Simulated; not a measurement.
**Mg2SeS4: from a guess to a relaxed structure**

The task: take a trial cell of Mg2SeS4 to zero force and stress.

Method: DFT PBE, scalar-relativistic, plane waves, PAW.

### 1 Starting point

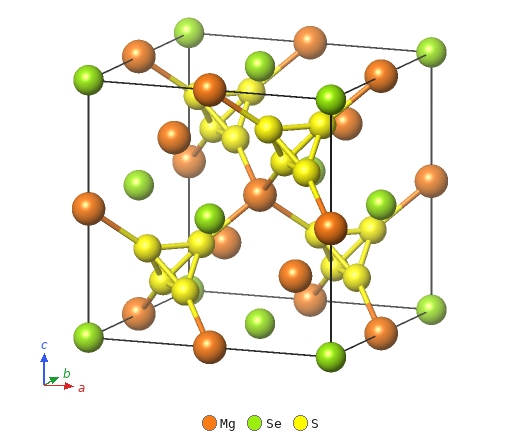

Start, viewed slightly off an axis; magnesium orange, selenium green, sulfur yellow. Atoms on the faces are drawn again on the opposite ones. The cell drawn here is the conventional one.

Structure file:

```
Mg Se S
1.0
     0.00000    4.58163    4.58163
     4.58163    0.00000    4.58163
     4.58163    4.58163    0.00000
Mg Se S
2 1 4
Direct
  0.25000 0.25000 0.25000
  0.50000 0.50000 0.50000
  0.00000 0.00000 0.00000
  0.67184 0.67184 0.67184
  0.67184 0.67184 0.98447
  0.67184 0.98447 0.67184
  0.98447 0.67184 0.67184
```

Recipe of the guess: random cell by space group and Wyckoff sites (F-43m, No. 216). The dimensions are guesses.

### 2 A first look at the guess

input.yaml

```yaml
crystal:
  lattice:
    - [0.0, 4.58162507, 4.58162507]
    - [4.58162507, 0.0, 4.58162507]
    - [4.58162507, 4.58162507, 0.0]
  atoms:
    - { symbol: Mg, position: [0.25, 0.25, 0.25] }
    - { symbol: Mg, position: [0.5, 0.5, 0.5] }
    - { symbol: Se, position: [0.0, 0.0, 0.0] }
    - { symbol: S, position: [0.67184493, 0.67184493, 0.67184493] }
    - { symbol: S, position: [0.67184493, 0.67184493, 0.98446521] }
    - { symbol: S, position: [0.67184493, 0.98446521, 0.67184493] }
    - { symbol: S, position: [0.98446521, 0.67184493, 0.67184493] }
basis:
  ecutwfc: 420
kpoints:
  mp_grid: { grid: [4, 4, 4] }
hamiltonian:
  xc: pbe
scf:
  occupations: { method: gaussian, width: 0.1 }
  lower_state_search: "off"
output:
  forces: true
  stress: true
  eigenvalues: true
```

Started as:

```bash
$ dft run input.yaml --threads 1 --pin off --max-ram 2560MiB --backend cpu --events-out ev --progress --plain --runs-dir out
```

The program printed, cut to the lines that bear on the results:

```text
[...]
SCF converged after 9 iterations
Free energy (F): -12914.918987 eV
[...]
E sigma→0 (E₀):  -12914.889350 eV
Entropy (-TS):   -0.059274 eV (-8.468 meV/atom)
Fermi energy:    4.532845 eV
[...]
--- Forces (eV/Å), atoms counted from 1 ---
  atom   1  Mg     0.00000000    -0.00000000     0.00000000
  atom   2  Mg     0.00000000    -0.00000000    -0.00000000
  atom   3  Se    -0.00000000     0.00000000     0.00000000
  atom   4  S     -5.74432064    -5.74432064    -5.74432064
  atom   5  S      5.74432064     5.74432064    -5.74432064
  atom   6  S      5.74432064    -5.74432064     5.74432064
  atom   7  S     -5.74432064     5.74432064     5.74432064
[...]
--- Stress (GPa, compression-positive) ---
        9.254113       0.000000       0.000000
        0.000000       9.254113      -0.000000
       -0.000000      -0.000000       9.254113
  P = ⅓ Tr σ = 9.2541 GPa (92.541 kbar)
--- Band table (eV; the first three rows and the last of 8) ---
[...]
```

Wall time 2.9 s (1 thread of INTEL XEON PLATINUM 8581C at 2.30GHz (Emerald Rapids), shared host); peak memory 0.44 GiB.

The probe gives pressure 9.3 GPa, largest force 9.95 eV/Å, gap on this mesh none (metal). A guess like this is first relaxed loosely on the coarse mesh.

### 3 Coarse relaxation

input.yaml: that of step 2 with these lines changed.

```diff
@@ -26 +26,6 @@
   eigenvalues: true
+relax:
+  adjacent_minimum: "off"
+  f_tol: 0.04
+  max_steps: 70
+  cell: { stress_tol: 0.4 }
```

Started as:

```bash
$ dft run input.yaml --threads 1 --pin off --max-ram 2560MiB --backend cpu --events-out ev --progress --plain --runs-dir out
```

The program printed:

```text
Warning: RAYON_NUM_THREADS=1 ignored (pool sized by the plan → 1); use --threads N
Engine: dft, x86_64-unknown-linux-gnu
Pseudopotentials: kind: paw
Pseudopotential: Mg, paw, valence charge 10, recommended cutoff 420 eV (normal), Mg.paw
Pseudopotential: Se, paw, valence charge 16, recommended cutoff 420 eV (normal), Se.paw
Pseudopotential: S, paw, valence charge 6, recommended cutoff 420 eV (normal), S.paw
Functional definition: PBE
  parameter kappa = 0.804
  parameter beta = 0.06672455060314922
  exchange = pbe_x(kappa = kappa, mu = beta*pi^2/3)
  correlation = pbe_c(beta = beta)
Crystal: 7 atoms, lattice volume = 192.348 Å³
Basis set: ecut = 420 eV, 3719 PW (Γ), exchange–correlation on 90×90×90 points (8 copies of the dense FFT grid, shifted against one another)
Bands: 37, of which v1, the nominal top of the filled ones, is band 30 counted from 1 (29 counted from 0)
Symmetry: 24 space group operations
Space group: F-43m (ITA 216), of the structure as read, at distance tolerance 5.8e-5 Å
k-points: 8 of 64 (time reversal used)
Non-local potential: Mg, projectors of the file, l = 0: 3, l = 1: 2, l = 2: 1
Non-local potential: Se, projectors of the file, l = 0: 2, l = 1: 2, l = 2: 3, l = 3: 1
Non-local potential: S, projectors of the file, l = 0: 2, l = 1: 2, l = 2: 2
PAW form: soft (Blöchl's): semilocal exchange-correlation on the pseudo side does not see the compensation charge
PAW one-centre angular grid: Mg, 110 points (default); XC on 64 Gauss nodes
PAW one-centre angular grid: Se, 590 points (default); XC on 64 Gauss nodes
PAW one-centre angular grid: S, 110 points (default); XC on 64 Gauss nodes
Initial density: superposition of atomic densities (neutral atoms: chi_scale 0, normalization atom), corrected by the library's trained network
Initial wavefunctions: pseudopotential atomic-orbital guess
Functional: x = pbe(κ = 0.804, μ = 0.2195149727645171), c = pbe(β = 0.06672455060314922)
SCF iter   1: F=—  HF=-12915.033154 eV  |F-HF|=—  |Δ(HF+E_count)|=         —  Δρ=1.36e-2  dr2=7.95e-1  ethr=1.77e-3  ⟨swp⟩=6.9  Hψ=1293  notcnv=0
preconditioner: auto → Kerker (q_TF=auto, 2.247 Å⁻¹)  [metal: Δε(μ)=0.022 eV  Ē_g=7.794 eV  σ=0.100 eV  W_gap=0.12  n_scr=26 (ndim 8)  ℏωp=15.1 eV  f_vac=0.000  D(μ)=12.81/eV (n_scr^D=136)]
SCF iter   2: F=—  HF=-12914.950852 eV  |F-HF|=—  |Δ(HF+E_count)|=   8.23e-2  Δρ=7.63e-3  dr2=2.96e-1  ethr=1.33e-3  ⟨swp⟩=2.0  Hψ=376  notcnv=0  defer=1
SCF iter   3: F=—  HF=-12914.920075 eV  |F-HF|=—  |Δ(HF+E_count)|=   3.08e-2  Δρ=1.66e-3  dr2=1.75e-2  ethr=4.93e-4  ⟨swp⟩=2.0  Hψ=348  notcnv=0  defer=5
SCF iter   4: F=—  HF=-12914.919449 eV  |F-HF|=—  |Δ(HF+E_count)|=   6.27e-4  Δρ=7.31e-4  dr2=2.42e-3  ethr=2.92e-5  ⟨swp⟩=2.1  Hψ=417  notcnv=0  defer=5
SCF iter   5: F=—  HF=-12914.919009 eV  |F-HF|=—  |Δ(HF+E_count)|=   4.40e-4  Δρ=2.22e-4  dr2=2.39e-4  ethr=4.03e-6  ⟨swp⟩=2.0  Hψ=508  notcnv=0  defer=5
SCF iter   6: F=—  HF=-12914.918926 eV  |F-HF|=—  |Δ(HF+E_count)|=   8.23e-5  Δρ=1.05e-4  dr2=2.89e-5  ethr=3.98e-7  ⟨swp⟩=2.0  Hψ=508  notcnv=0  defer=5
SCF iter   7: F=—  HF=-12914.918986 eV  |F-HF|=—  |Δ(HF+E_count)|=   5.92e-5  Δρ=3.26e-5  dr2=3.04e-6  ethr=4.81e-8  ⟨swp⟩=2.0  Hψ=518  notcnv=0  defer=8
SCF iter   8: F=—  HF=-12914.918987 eV  |F-HF|=—  |Δ(HF+E_count)|=   1.20e-6  Δρ=1.07e-5  dr2=3.07e-7  ethr=5.06e-9  ⟨swp⟩=2.0  Hψ=516  notcnv=0  defer=8
SCF iter   9: F=-12914.918987 eV  HF=-12914.918987 eV  |F-HF|=9.03e-9  |Δ(HF+E_count)|=   5.31e-8  Δρ=2.58e-6  dr2=2.62e-8  ethr=1.67e-10  ⟨swp⟩=8.8  Hψ=1183  notcnv=0
SCF 1 converged in 9 iterations: F = -12914.918987 eV  dr2 = 2.62e-8
relax step   1: F+E_penalty+E_count = -12914.91898677 eV  Δ(F+E_penalty+E_count) = +0.000e0 eV  max|allowed force component| = 5.744e0 eV/Å  Δτ_max = 0.0000 Å  P = +9.254 GPa  Ω = 192.348 Å³  (9 SCF iters, dr2 threshold 1.00e-7 eV, accepted)
Crystal: 7 atoms, lattice volume = 178.415 Å³
Basis set: ecut = 420 eV, 3479 PW (Γ), exchange–correlation on 90×90×90 points (8 copies of the dense FFT grid, shifted against one another)
Initial density: handed on by an earlier stage of this run
Initial wavefunctions: those handed on with the density
SCF iter   1: F=—  HF=-12919.124336 eV  |F-HF|=—  |Δ(HF+E_count)|=         —  Δρ=2.41e-2  dr2=3.91e0  ethr=3.10e-3  ⟨swp⟩=7.2  Hψ=1179  notcnv=0
preconditioner: auto → Kerker (q_TF=auto, 2.275 Å⁻¹)  [metal: Δε(μ)=0.038 eV  Ē_g=7.529 eV  σ=0.100 eV  W_gap=0.21  n_scr=26 (ndim 8)  ℏωp=15.7 eV  f_vac=0.000  D(μ)=8.30/eV (n_scr^D=64)]
SCF iter   2: F=—  HF=-12918.832600 eV  |F-HF|=—  |Δ(HF+E_count)|=   2.92e-1  Δρ=1.31e-2  dr2=1.27e0  ethr=3.10e-3  ⟨swp⟩=1.5  Hψ=368  notcnv=0  defer=7
SCF iter   3: F=—  HF=-12918.681767 eV  |F-HF|=—  |Δ(HF+E_count)|=   1.51e-1  Δρ=2.24e-3  dr2=3.79e-2  ethr=2.12e-3  ⟨swp⟩=2.2  Hψ=321  notcnv=0  defer=10
SCF iter   4: F=—  HF=-12918.677795 eV  |F-HF|=—  |Δ(HF+E_count)|=   3.97e-3  Δρ=9.71e-4  dr2=4.91e-3  ethr=6.32e-5  ⟨swp⟩=2.2  Hψ=550  notcnv=0  defer=10
SCF iter   5: F=—  HF=-12918.676656 eV  |F-HF|=—  |Δ(HF+E_count)|=   1.14e-3  Δρ=4.23e-4  dr2=9.73e-4  ethr=8.18e-6  ⟨swp⟩=2.1  Hψ=491  notcnv=0  defer=10
SCF iter   6: F=—  HF=-12918.676583 eV  |F-HF|=—  |Δ(HF+E_count)|=   7.35e-5  Δρ=1.01e-4  dr2=3.95e-5  ethr=1.62e-6  ⟨swp⟩=1.8  Hψ=309  notcnv=0  defer=10
SCF iter   7: F=—  HF=-12918.676655 eV  |F-HF|=—  |Δ(HF+E_count)|=   7.20e-5  Δρ=2.33e-5  dr2=1.22e-6  ethr=6.59e-8  ⟨swp⟩=2.2  Hψ=513  notcnv=0  defer=10
SCF iter   8: F=-12918.676655 eV  HF=-12918.676655 eV  |F-HF|=1.08e-7  |Δ(HF+E_count)|=   2.48e-7  Δρ=7.77e-6  dr2=1.62e-7  ethr=1.17e-9  ⟨swp⟩=9.5  Hψ=1193  notcnv=0
SCF 2 converged in 8 iterations: F = -12918.676655 eV  dr2 = 1.62e-7
relax step   2: F+E_penalty+E_count = -12918.67665482 eV  Δ(F+E_penalty+E_count) = -3.758e0 eV  max|allowed force component| = 2.444e0 eV/Å  Δτ_max = 0.1586 Å  P = +2.724 GPa  Ω = 178.415 Å³  energy of the carried Pulay correction = +6.766e-4 eV  (8 SCF iters, dr2 threshold 7.00e-7 eV, accepted)
Crystal: 7 atoms, lattice volume = 157.271 Å³
Basis set: ecut = 420 eV, 3119 PW (Γ), exchange–correlation on 90×90×90 points (8 copies of the dense FFT grid, shifted against one another)
SCF iter   1: F=—  HF=-12920.090304 eV  |F-HF|=—  |Δ(HF+E_count)|=         —  Δρ=2.02e-2  dr2=2.39e0  ethr=3.10e-3  ⟨swp⟩=6.0  Hψ=1070  notcnv=0
preconditioner: auto → Resta (q_TF=auto, 2.323 Å⁻¹)  ε∞=5.5  [insulator: Δε(μ)=0.158 eV  Ē_g=8.171 eV  σ=0.100 eV  W_gap=0.66  n_scr=26 (ndim 8)  ℏωp=17.3 eV  f_vac=0.000  D(μ)=5.06/eV (n_scr^D=26)  ε∞_Penn≈5.5]
SCF iter   2: F=—  HF=-12919.841221 eV  |F-HF|=—  |Δ(HF+E_count)|=   2.49e-1  Δρ=9.51e-3  dr2=5.54e-1  ethr=3.10e-3  ⟨swp⟩=1.9  Hψ=373  notcnv=0  defer=5
SCF iter   3: F=—  HF=-12919.769121 eV  |F-HF|=—  |Δ(HF+E_count)|=   7.21e-2  Δρ=1.32e-3  dr2=4.92e-3  ethr=9.23e-4  ⟨swp⟩=2.0  Hψ=331  notcnv=0  defer=11
SCF iter   4: F=—  HF=-12919.770155 eV  |F-HF|=—  |Δ(HF+E_count)|=   1.03e-3  Δρ=5.27e-4  dr2=8.77e-4  ethr=8.20e-6  ⟨swp⟩=2.1  Hψ=556  notcnv=0  defer=11
SCF iter   5: F=—  HF=-12919.769980 eV  |F-HF|=—  |Δ(HF+E_count)|=   1.75e-4  Δρ=1.25e-4  dr2=3.51e-5  ethr=1.46e-6  ⟨swp⟩=2.0  Hψ=506  notcnv=0  defer=11
SCF iter   6: F=—  HF=-12919.770002 eV  |F-HF|=—  |Δ(HF+E_count)|=   2.16e-5  Δρ=5.53e-5  dr2=7.76e-6  ethr=5.84e-8  ⟨swp⟩=2.0  Hψ=509  notcnv=0  defer=11
SCF iter   7: F=-12919.770002 eV  HF=-12919.770002 eV  |F-HF|=9.18e-8  |Δ(HF+E_count)|=   1.35e-7  Δρ=1.17e-5  dr2=3.22e-7  ethr=1.17e-9  ⟨swp⟩=8.6  Hψ=1391  notcnv=0
SCF 3 converged in 7 iterations: F = -12919.770002 eV  dr2 = 3.22e-7
relax step   3: F+E_penalty+E_count = -12919.77000179 eV  Δ(F+E_penalty+E_count) = -1.093e0 eV  max|allowed force component| = 5.654e-1 eV/Å  Δτ_max = 0.1440 Å  P = +4.243 GPa  Ω = 157.271 Å³  energy of the carried Pulay correction = +1.807e-3 eV  (7 SCF iters, dr2 threshold 7.00e-7 eV, accepted)
[... 12 lines left out ...]
relax step   4: F+E_penalty+E_count = -12919.92924360 eV  Δ(F+E_penalty+E_count) = -1.592e-1 eV  max|allowed force component| = 4.425e-1 eV/Å  Δτ_max = 0.0040 Å  P = +2.005 GPa  Ω = 164.911 Å³  energy of the carried Pulay correction = +1.383e-3 eV  (7 SCF iters, dr2 threshold 7.00e-7 eV, accepted)
[... 12 lines left out ...]
relax step   5: F+E_penalty+E_count = -12920.02135487 eV  Δ(F+E_penalty+E_count) = -9.211e-2 eV  max|allowed force component| = 4.650e-2 eV/Å  Δτ_max = 0.0288 Å  P = +0.353 GPa  Ω = 171.624 Å³  energy of the carried Pulay correction = +1.025e-3 eV  (7 SCF iters, dr2 threshold 7.00e-7 eV, accepted)
[... 10 lines left out ...]
relax step   6: F+E_penalty+E_count = -12920.02373844 eV  Δ(F+E_penalty+E_count) = -2.384e-3 eV  max|allowed force component| = 7.232e-3 eV/Å  Δτ_max = 0.0033 Å  P = +0.039 GPa  Ω = 173.173 Å³  energy of the carried Pulay correction = +9.446e-4 eV  (6 SCF iters, dr2 threshold 1.35e-7 eV, accepted)
Initial wavefunctions: pseudopotential atomic-orbital guess (no wavefunctions were taken with the density)
iter 1 solved again at ethr=1.28e-6 eV; its pass at ethr=3.10e-3 eV (dr2=7.67e-4 eV) is discarded
SCF iter   1: F=—  HF=-12920.023250 eV  |F-HF|=—  |Δ(HF+E_count)|=         —  Δρ=2.51e-5  dr2=1.43e-7  ethr=1.28e-6  ⟨swp⟩=2.9  Hψ=1886  notcnv=0
eigensolver tolerance schedule: the retry pair's looser diagonalisation over-reported the residual by 5347.37 of it (diagonalisation noise at an unbounded share of the residual, at the tolerance the schedule requests for it); recorded, not acted on — ethr = c·dr2/N_el stays at c = 1.0e-1
preconditioner: auto → Kerker (q_TF=auto, 2.286 Å⁻¹)  [metal: Δε(μ)=0.052 eV  Ē_g=7.535 eV  σ=0.100 eV  W_gap=0.28  n_scr=26 (ndim 8)  ℏωp=16.5 eV  f_vac=0.000  D(μ)=9.97/eV (n_scr^D=112)]
SCF iter   2: F=—  HF=-12920.023278 eV  |F-HF|=—  |Δ(HF+E_count)|=   2.88e-5  Δρ=1.47e-5  dr2=8.35e-8  ethr=2.39e-10  ⟨swp⟩=3.0  Hψ=658  notcnv=0
SCF iter   3: F=—  HF=-12920.023279 eV  |F-HF|=—  |Δ(HF+E_count)|=   2.17e-7  Δρ=4.76e-6  dr2=1.33e-8  ethr=1.39e-10  ⟨swp⟩=2.0  Hψ=526  notcnv=0
iter 4 did not close the SCF: its close was put off for the readings that it lacked (scf_convergence_deferred on its scf_iter line)
SCF iter   4: F=-12920.023279 eV  HF=-12920.023279 eV  |F-HF|=2.02e-9  |Δ(HF+E_count)|=   2.12e-8  Δρ=1.27e-6  dr2=3.72e-9  ethr=2.22e-11  ⟨swp⟩=2.0  Hψ=398  notcnv=0
iter 5 did not close the SCF: its close was put off for the readings that it lacked (scf_convergence_deferred on its scf_iter line)
SCF iter   5: F=-12920.023279 eV  HF=-12920.023279 eV  |F-HF|=1.93e-10  |Δ(HF+E_count)|=  2.66e-10  Δρ=2.82e-7  dr2=3.73e-10  ethr=6.20e-12  ⟨swp⟩=1.5  Hψ=355  notcnv=0
SCF iter   6: F=-12920.023279 eV  HF=-12920.023279 eV  |F-HF|=2.18e-11  |Δ(HF+E_count)|=  4.00e-11  Δρ=1.08e-7  dr2=4.08e-11  ethr=1.00e-12  ⟨swp⟩=2.0  Hψ=856  notcnv=0
SCF 7 converged in 6 iterations: F = -12920.023279 eV  dr2 = 4.08e-11
relax step   7: F+E_penalty+E_count = -12920.02327862 eV  Δ(F+E_penalty+E_count) = +4.598e-4 eV  max|allowed force component| = 7.231e-3 eV/Å  Δτ_max = 0.0000 Å  P = +0.035 GPa  Ω = 173.173 Å³  stress off target by 3.53e-2 GPa  SCF on the basis re-selected at this cell (its energy is not comparable with the rows above)  (6 SCF iters)
basis re-selected at this cell: Δ(F+E_penalty+E_count) = +4.598e-4 eV, ΔP = -0.004 GPa vs the last step (what re-selecting the basis moved, of the pressure what is left beyond the Pulay correction that the steps carried, after the strain that the cell walked since its last selection, with what the two solves' SCF thresholds leave and, on support functions, any second-order correction that the steps lacked; it is no measure of the basis error at this ecutwfc). This SCF's stress stands 3.53e-2 GPa from its target on what of the cell is left free (relax.cell.stress_tol is 4.00e-1 GPa) and its largest allowed force component is 7.23e-3 eV/Å (relax.f_tol is 4.00e-2 eV/Å): within both
SCF converged after 6 iterations
Free energy (F): -12920.023279 eV
Harris-Foulkes:  -12920.023279 eV  (|F-HF|=2.18e-11)
Internal energy: -12919.973431 eV  (E = F + TS)
E sigma→0 (E₀):  -12919.998355 eV
Entropy (-TS):   -0.049848 eV (-7.121 meV/atom)
Fermi energy:    4.654973 eV
--- Per-component energies (eV) ---
  E_band       = -1206.081698
  E_kinetic    = 686.167091
  E_local      = -6745.078354  (includes V_loc(G=0)·N_el)
  E_nonlocal   = -287.306662
  E_hartree    = 2756.368179
  E_xc         = -542.576690
  E_vxc        = -512.058974  (∫ρ·V_xc dr)
  E_paw        = -4898.631989  (= ΣΔE_a)
  E_vpaw       = 139.459294  (= ΣTr[D̂ρ^β])
  E_aug_tail   = -0.000576  (compensation charges beyond the density's cutoff)
  E_ewald      = -3888.914431
  E_smearing   = -0.049848  (= −TS)
  E_closure    = 0.000000  (closes the sum)
  Σ components = -12920.023279   (vs F -12920.023279, Δ=0.00e0)
--- Forces (eV/Å), atoms counted from 1 ---
  atom   1  Mg     0.00000000     0.00000000     0.00000000
  atom   2  Mg     0.00000000     0.00000000    -0.00000000
  atom   3  Se    -0.00000000    -0.00000000     0.00000000
  atom   4  S     -0.00723110    -0.00723110    -0.00723110
  atom   5  S      0.00723110     0.00723110    -0.00723110
  atom   6  S      0.00723110    -0.00723110     0.00723110
  atom   7  S     -0.00723110     0.00723110     0.00723110
  max |Σ_I F_I| component: 7.63e-17 eV/Å
--- Stress (GPa, compression-positive) ---
        0.035275       0.000000       0.000000
        0.000000       0.035275      -0.000000
        0.000000      -0.000000       0.035275
  P = ⅓ Tr σ = 0.0353 GPa (0.353 kbar)
--- Band table (eV; the first three rows and the last of 8) ---
  k-point 0: bands = ["-73.1841", "-70.4818", "-42.4389", "-42.4389", "-42.4389", "-42.4383", "-42.4383", "-39.9396", "-39.9396", "-39.9396", "-37.2423", "-37.2423", "-37.2423", "-10.7702", "-7.2429", "-7.2429", "-7.2429", "-6.7380", "-2.4710", "-0.1226", "-0.1226", "-0.1226", "1.3263", "1.3263", "3.6700", "3.6700", "3.6700", "4.2143", "5.0950", "5.0950", "5.0950", "5.2925", "5.2925", "5.2925", "8.2065", "8.2065", "8.2065"]
  k-point 1: bands = ["-73.1841", "-70.4818", "-42.4389", "-42.4389", "-42.4389", "-42.4383", "-42.4383", "-39.9396", "-39.9396", "-39.9396", "-37.2423", "-37.2423", "-37.2423", "-10.7110", "-7.4740", "-7.2538", "-7.2538", "-6.7348", "-2.0656", "0.0347", "0.0347", "0.0396", "1.3152", "1.3152", "3.1268", "3.6267", "3.6267", "3.8284", "4.6354", "4.6354", "5.1041", "5.3614", "5.3614", "5.5672", "7.8502", "8.4460", "8.4460"]
  k-point 2: bands = ["-73.1841", "-70.4818", "-42.4389", "-42.4389", "-42.4389", "-42.4383", "-42.4383", "-39.9396", "-39.9396", "-39.9396", "-37.2423", "-37.2423", "-37.2423", "-10.6469", "-7.6842", "-7.2646", "-7.2646", "-6.7420", "-1.6339", "0.1726", "0.1726", "0.2961", "1.4517", "1.4517", "2.3097", "3.1563", "3.1563", "3.8909", "4.5705", "4.5705", "5.1132", "5.2669", "5.4408", "5.4408", "8.4209", "8.7229", "8.7229"]
  k-point 7: bands = ["-73.1841", "-70.4818", "-42.4389", "-42.4389", "-42.4389", "-42.4383", "-42.4383", "-39.9396", "-39.9396", "-39.9396", "-37.2423", "-37.2423", "-37.2423", "-10.6032", "-7.7212", "-7.3970", "-7.2950", "-6.6976", "-1.1564", "-0.1745", "0.4564", "0.5995", "0.8577", "1.4913", "2.7014", "3.4088", "3.4557", "3.6575", "4.3243", "4.5621", "4.5994", "4.8482", "5.0205", "5.2481", "8.5674", "8.8207", "9.0650"]
--- Relaxed structure (6 steps of the walk, 6 accepted, 1 SCFs on fresh bases) ---
  F+E_penalty+E_count = -12920.02327862 eV   max|allowed force component| = 7.231e-3 eV/Å   (the final SCF, on the basis selected at the relaxed cell)
  cell:  # Å, volume = 173.1732 Å³
    - [-4.1017744864809494e-33, 4.424017700632535, 4.424017700632535]
    - [4.424017700632535, 5.987062138652319e-33, 4.424017700632535]
    - [4.424017700632535, 4.424017700632535, -3.566760423026915e-34]
  atoms:
    - { symbol: Mg, position: [0.25, 0.25, 0.25] }
    - { symbol: Mg, position: [0.5, 0.5, 0.5] }
    - { symbol: Se, position: [4.93566349320564e-19, -3.515815091050597e-19, -5.003275321879689e-19] }
    - { symbol: S, position: [0.6505135964505065, 0.6505135964505065, 0.6505135964505065] }
    - { symbol: S, position: [0.6505135964505065, 0.6505135964505065, 1.0484592106484802] }
    - { symbol: S, position: [0.6505135964505065, 1.0484592106484802, 0.6505135964505065] }
    - { symbol: S, position: [1.0484592106484802, 0.6505135964505065, 0.6505135964505065] }
```

It took 20 s on 1 thread of INTEL XEON PLATINUM 8581C at 2.30GHz (Emerald Rapids), shared host; peak memory 0.47 GiB.

The steps of the relaxation:

```
step  E - E(step 1) (eV/cell)  largest force component (eV/Å)  pressure (GPa)  volume (Å³)
   1                   0.0000                          5.7443            9.25       192.35
   2                  -3.7577                          2.4444            2.72       178.42
   3                  -4.8510                          0.5654            4.24       157.27
   4                  -5.0103                          0.4425            2.00       164.91
   5                  -5.1024                          0.0465            0.35       171.62
   6                  -5.1048                          0.0072            0.04       173.17
   7                  -5.1043                          0.0072            0.04       173.17
```

Step 1 is the start. Step 7 repeats the geometry before it on a plane-wave basis chosen anew for that cell, so its energy need not be comparable with the rows above.

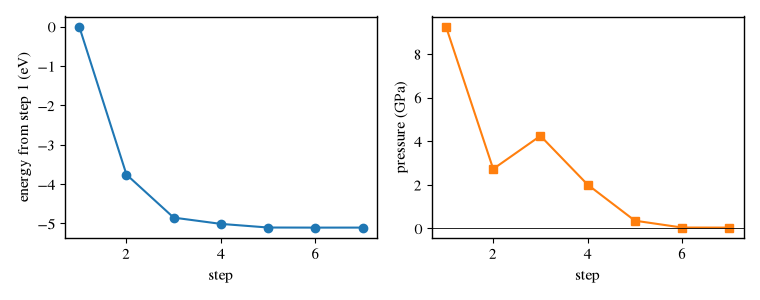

Energy and pressure along the relaxation.

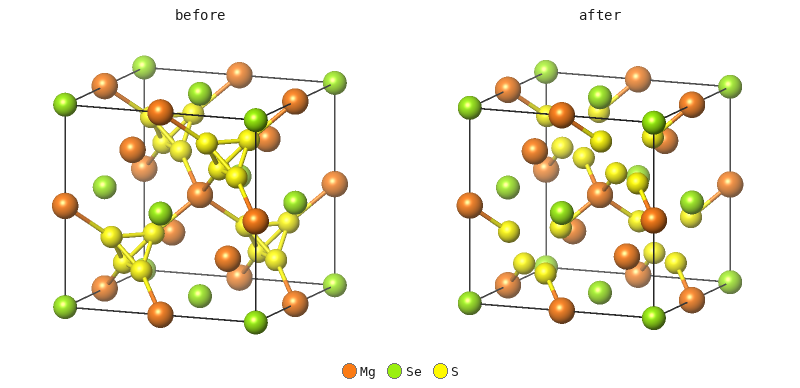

The structure before (left) and after (right) the relaxation, drawn at the same scale.

Lengths and angles in the start's conventional setting:

|  | before | after | change |
| --- | --- | --- | --- |
| a (Å) | 9.163 | 8.848 | -3.4 % |
| b (Å) | 9.163 | 8.848 | -3.4 % |
| c (Å) | 9.163 | 8.848 | -3.4 % |
| volume (Å³/atom) | 27.48 | 24.74 | -10.0 % |
| shortest distance (Å) | 2.026 | 2.307 | +13.9 % |
| space group (0.01 Å) | F-43m | F-43m | same |

Forces and stress were held to the start's 24 operations: a distortion of lower symmetry was not tested.

(Part 1 of 2 ends here.)
